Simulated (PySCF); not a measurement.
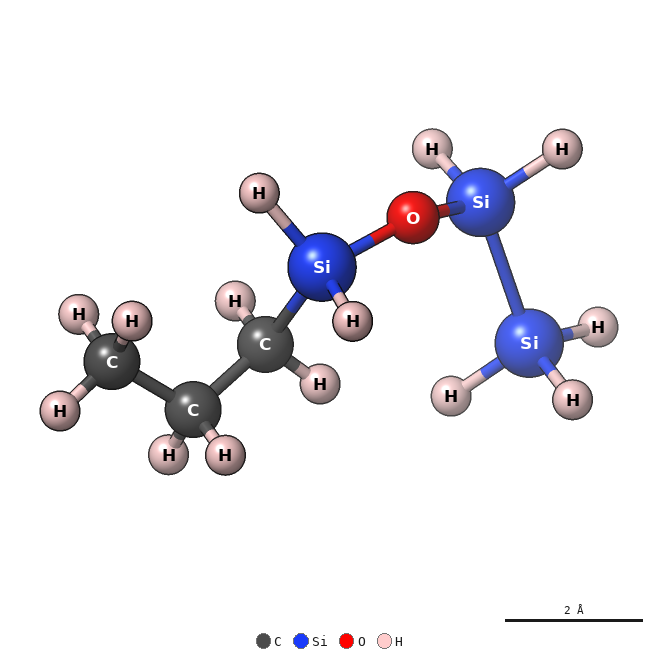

Atoms fade into the background with distance from the viewer. Computed geometry: PBE0-D3(BJ)/def2-SVP optimisation. No frequency run is at hand to confirm it as a minimum. Masses are those of the most abundant isotopes; constants are for the rigid equilibrium geometry.

Q: Classify the rotor and give the rotational constants (GHz).

A: An asymmetric top (C1): A = 2.39, B = 0.620, C = 0.525 GHz. Ray's parameter κ is −0.90, close to the prolate limit.

The PBE0-D3(BJ)/def2-SVP geometry optimisation behind this (21 atoms in its input) took 3.8 min of wall time on one thread of Arm Neoverse V1, with a peak memory of 0.77 GiB. The host was shared, so the time is rough.
